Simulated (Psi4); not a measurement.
**Single-point calculation of CH2F2N**

- system: CH2F2N, multiplicity 2
- method: wB97M-V/cc-pVDZ, UKS (Psi4 1.11)

The geometry comes from this level: GFN2-xTB.

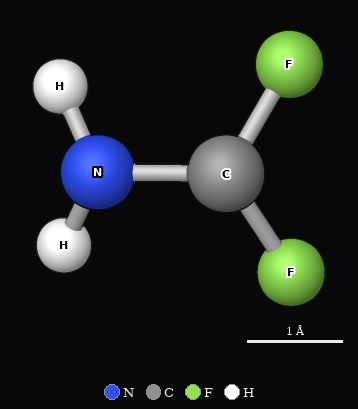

The structure (ball-and-stick view, seen at an oblique angle). Bond lengths as drawn: C–F 1.35 Å, C–N 1.37 Å and H–N 1.01 Å.

Input (run.py):
```python
import psi4

psi4.set_memory('1600 MB')
psi4.set_num_threads(1)
psi4.set_output_file('ch2f2n.out', False)

molecule = psi4.geometry("""
0 2
N     -0.10520105     1.44603733     0.30664586
C     -0.81269562    -1.03165818    -0.01456979
F      0.30084440    -2.72825430     1.54220549
F     -0.72607057    -1.89819210    -2.41312357
H      0.39285516     2.39936636    -1.27291952
H      0.95026768     1.81271979     1.85178042
units au
symmetry c1
""")

psi4.set_options({
    'reference': 'uks',
    'puream': True,
    'scf_type': 'pk',
    'dft_radial_points': 35,
    'dft_spherical_points': 110,
    'maxiter': 150,
})

e_tot, wfn = psi4.energy("wb97m-v/cc-pVDZ", return_wfn=True)
print(f'total energy {e_tot:.8f} hartree = {e_tot * 27.211386:.5f} eV')
```

Machine: 1 thread of Intel Xeon @ 2.50GHz (Skylake/Cascade Lake), 16 GiB of memory available, shared host.

Launched with:
```bash
python run.py
```

Log:
```
Psi4 1.11 release

   => Loading Basis Set <=

    Name: CC-PVDZ
    Role: ORBITAL
    Keyword: BASIS

         ---------------------------------------------------------
                                   SCF
                              UKS Reference
                        1 Threads,   1525 MiB Core
         ---------------------------------------------------------

  ==> Geometry <==

    Molecular point group: c1
    Full point group: C1

    Geometry (in Bohr), charge = 0, multiplicity = 2:

       Center              X                  Y                   Z               Mass
    ------------   -----------------  -----------------  -----------------  -----------------
         N            0.166711798609     2.593963856080     0.486050843022    14.003074004430
         C           -0.540782771391     0.116268346080     0.164835193022    12.000000000000
         F            0.572757248609    -1.580327773920     1.721610473022    18.998403162730
         F           -0.454157721391    -0.750265573920    -2.233718586978    18.998403162730
         H            0.664768008609     3.547292886080    -1.093514536978     1.007825032230
         H            1.222180528609     2.960646316080     2.031185403022     1.007825032230

  Running in c1 symmetry.

  Rotational constants: A =      0.34191  B =      0.33483  C =      0.17478 [cm^-1]
  Rotational constants: A =  10250.19007  B =  10038.08076  C =   5239.87174 [MHz]
  Nuclear repulsion =  124.503114725251763

  Charge       = 0
  Multiplicity = 2
  Electrons    = 33
  Nalpha       = 17
  Nbeta        = 16

  ==> Algorithm <==

  SCF Algorithm Type is PK.
  DIIS enabled.
  MOM disabled.
  Fractional occupation disabled.
  Guess Type is SAD.
  Energy threshold   = 1.00e-06
  Density threshold  = 1.00e-06
  Integral threshold = 1.00e-12

  ==> Primary Basis <==

  Basis Set: CC-PVDZ
    Blend: CC-PVDZ
    Number of shells: 30
    Number of basis functions: 66
    Number of Cartesian functions: 70
    Spherical Harmonics?: true
    Max angular momentum: 2

  ==> DFT Potential <==

   => LibXC <=

    Version 7.1.2

   => Composite Functional: WB97M-V <=

    wB97M-V Hyb-GGA Exchange-Correlation Functional

    Deriv               =              1
    GGA                 =           TRUE
    Meta                =           TRUE

    Exchange Hybrid     =           TRUE
    MP2 Hybrid          =          FALSE

   => Exchange-Correlation Functionals <=

    1.0000   wB97M-V exchange-correlation functional

   => Exact (HF) Exchange <=

    0.8500            HF,LR [omega = 0.3000]
    0.1500               HF

   => LibXC Density Thresholds  <==

    XC_HYB_MGGA_XC_WB97M_V:  1.00E-13

   => VV10 Non-Local Parameters <=

    VV10 B              =     6.0000E+00
    VV10 C              =     1.0000E-02

   => Molecular Quadrature <=

    Radial Scheme          =       TREUTLER
    Pruning Scheme         =           NONE
    Nuclear Scheme         =       TREUTLER

    Blocking Scheme        =         OCTREE
    BS radius alpha        =              1
    Pruning alpha          =              1
    Radial Points          =             35
    Spherical Points       =            110
    Total Points           =          22532
    Total Blocks           =            231
    Max Points             =            251
    Max Functions          =             66
    Weights Tolerance      =       1.00E-15

  ==> Integral Setup <==

  Using in-core PK algorithm.
   Calculation information:
      Number of atoms:                   6
      Number of AO shells:              30
      Number of primitives:             98
      Number of atomic orbitals:        70
      Number of basis functions:        66

      Integral cutoff                 1.00e-12
      Number of threads:                 1

  Performing in-core PK
  Using 7336098 doubles for integral storage.
  We computed 107810 shell quartets total.
  Whereas there are 108345 unique shell quartets.

  Computing range-separated integrals for PK
  We computed 107810 wK shell quartets total.
  Whereas there are 108345 wK unique shell quartets.

  ==> DiskJK: Disk-Based J/K Matrices <==

    J tasked:                  Yes
    K tasked:                  Yes
    wK tasked:                 Yes
    Omega:               3.000E-01
    Memory [MiB]:             1043
    Schwarz Cutoff:          1E-12

  Cached 100.0% of DFT collocation blocks in 0.098 [GiB].

  Minimum eigenvalue in the overlap matrix is 8.0347742708E-03.
  Reciprocal condition number of the overlap matrix is 1.8120904829E-03.
    Using symmetric orthogonalization.

  ==> Pre-Iterations <==

  SCF Guess: Superposition of Atomic Densities via on-the-fly atomic UHF (no occupation information).

   -------------------------
    Irrep   Nso     Nmo
   -------------------------
     A         66      66
   -------------------------
    Total      66      66
   -------------------------

  ==> Iterations <==

                        Total Energy        Delta E     RMS |[F,P]|

   @UKS iter SAD:  -293.08757721826873   -2.93088e+02   0.00000e+00
   @UKS iter   1:  -293.49534743055676   -4.07770e-01   8.07636e-03 ADIIS/DIIS
   @UKS iter   2:  -293.52759493382268   -3.22475e-02   7.08333e-03 ADIIS/DIIS
   @UKS iter   3:  -293.60812558908464   -8.05307e-02   4.86722e-04 ADIIS/DIIS
   @UKS iter   4:  -293.60866168062591   -5.36092e-04   1.84159e-04 ADIIS/DIIS
   @UKS iter   5:  -293.60874482688314   -8.31463e-05   8.58780e-05 DIIS
   @UKS iter   6:  -293.60875967226588   -1.48454e-05   2.42931e-05 DIIS
   @UKS iter   7:  -293.60876208700000   -2.41473e-06   8.76313e-06 DIIS
   @UKS iter   8:  -293.60876269012221   -6.03122e-07   2.40520e-06 DIIS
   @UKS iter   9:  -293.60876273758771   -4.74655e-08   6.59447e-07 DIIS
  Energy and wave function converged.

  ==> Post-Iterations <==

   Electrons on quadrature grid:
      Nalpha   =   17.0001497833 ; deviation = 1.498e-04
      Nbeta    =   16.0001453900 ; deviation = 1.454e-04
      Ntotal   =   33.0002951733 ; deviation = 2.952e-04

   @Spin Contamination Metric:   2.204733616E-03
   @S^2 Expected:                7.500000000E-01
   @S^2 Observed:                7.522047336E-01
   @S   Expected:                5.000000000E-01
   @S   Observed:                5.000000000E-01

    Orbital Energies [Eh]
    ---------------------

    Alpha Occupied:

       1A    -24.933277     2A    -24.930989     3A    -14.545294
       4A    -10.522835     5A     -1.392301     6A     -1.336220
       7A     -1.053423     8A     -0.778904     9A     -0.684212
      10A     -0.666393    11A     -0.619907    12A     -0.606801
      13A     -0.539866    14A     -0.533226    15A     -0.508321
      16A     -0.427106    17A     -0.272332

    Alpha Virtual:

      18A      0.131324    19A      0.168517    20A      0.272552
      21A      0.291899    22A      0.410436    23A      0.546386
      24A      0.564716    25A      0.586696    26A      0.623679
      27A      0.652222    28A      0.698516    29A      0.852177
      30A      0.893852    31A      0.953680    32A      1.093328
      33A      1.139362    34A      1.182242    35A      1.209924
      36A      1.296509    37A      1.377675    38A      1.409360
      39A      1.444857    40A      1.486682    41A      1.510804
      42A      1.542772    43A      1.656188    44A      1.739927
      45A      1.782525    46A      1.828240    47A      1.871202
      48A      2.145808    49A      2.183856    50A      2.345468
      51A      2.460824    52A      2.465647    53A      2.501066
      54A      2.647597    55A      2.879278    56A      2.993321
      57A      3.666814    58A      3.670880    59A      3.678069
      60A      3.693852    61A      3.720966    62A      3.865714
      63A      3.968263    64A      4.070359    65A      4.177076
      66A      4.224126

    Beta Occupied:

       1A    -24.930210     2A    -24.927655     3A    -14.541467
       4A    -10.508525     5A     -1.383454     6A     -1.328480
       7A     -1.044463     8A     -0.761321     9A     -0.676202
      10A     -0.656149    11A     -0.599721    12A     -0.590839
      13A     -0.532934    14A     -0.519250    15A     -0.505173
      16A     -0.401468

    Beta Virtual:

      17A      0.058783    18A      0.138811    19A      0.171240
      20A      0.288934    21A      0.306629    22A      0.425541
      23A      0.563126    24A      0.587629    25A      0.597144
      26A      0.629349    27A      0.668951    28A      0.707522
      29A      0.862557    30A      0.900827    31A      0.957626
      32A      1.107482    33A      1.161536    34A      1.195000
      35A      1.222094    36A      1.304451    37A      1.386640
      38A      1.419283    39A      1.451482    40A      1.515369
      41A      1.529116    42A      1.551637    43A      1.661611
      44A      1.752243    45A      1.796646    46A      1.840791
      47A      1.880508    48A      2.158716    49A      2.193580
      50A      2.348156    51A      2.470253    52A      2.474475
      53A      2.509466    54A      2.656805    55A      2.888770
      56A      3.002362    57A      3.672235    58A      3.676740
      59A      3.685345    60A      3.700350    61A      3.727285
      62A      3.874083    63A      3.977778    64A      4.076248
      65A      4.184251    66A      4.231514

    Final Occupation by Irrep:
              A
    DOCC [    16 ]
    SOCC [     1 ]
    NA   [    17 ]
    NB   [    16 ]

  @UKS Final Energy:  -293.60876273758771

   => Energetics <=

    Nuclear Repulsion Energy =            124.5031147252517627
    One-Electron Energy =                -652.5185163721282606
    Two-Electron Energy =                 258.9594090483633977
    DFT Exchange-Correlation Energy =     -24.6879719746454001
    Empirical Dispersion Energy =           0.0000000000000000
    VV10 Nonlocal Energy =                  0.1352018355708036
    Total Energy =                       -293.6087627375877105

  UHF NO Occupations:
  HONO-2 :   15  A 1.9998273
  HONO-1 :   16  A 1.9993231
  HONO-0 :   17  A 1.0000000
  LUNO+0 :   18  A 0.0006769
  LUNO+1 :   19  A 0.0001727
  LUNO+2 :   20  A 0.0001163
  LUNO+3 :   21  A 0.0000480

Computation Completed

Properties will be evaluated at   0.000000,   0.000000,   0.000000 [a0]

Properties computed using the SCF density matrix

 Multipole Moments:

 ------------------------------------------------------------------------------------
     Multipole            Electronic (a.u.)      Nuclear  (a.u.)        Total (a.u.)
 ------------------------------------------------------------------------------------

 L = 1.  Multiply by 2.5417464519 to convert [e a0] to [Debye]
 Dipole X            :         -0.3504954            0.8766302            0.5261348
 Dipole Y            :         -3.4971966            4.3879561            0.8907595
 Dipole Z            :         -0.6490403            0.7200649            0.0710246
 Magnitude           :                                                    1.0369739

 ------------------------------------------------------------------------------------

	total time  =         80 seconds =       1.33 minutes
```

Standard output:
```
total energy -293.60876274 hartree = -7989.50138 eV
```

Results in brief:

```json
{"quantity": "outcome", "value": "converged"}
{"quantity": "total energy", "value": "−293.608763 hartree"}
{"quantity": "basis functions", "value": "66"}
{"quantity": "⟨S²⟩", "value": "0.752"}
{"quantity": "dipole moment", "value": "2.64 D"}
{"quantity": "wall time", "value": "83 s"}
{"quantity": "peak memory", "value": "0.38 GiB"}
```
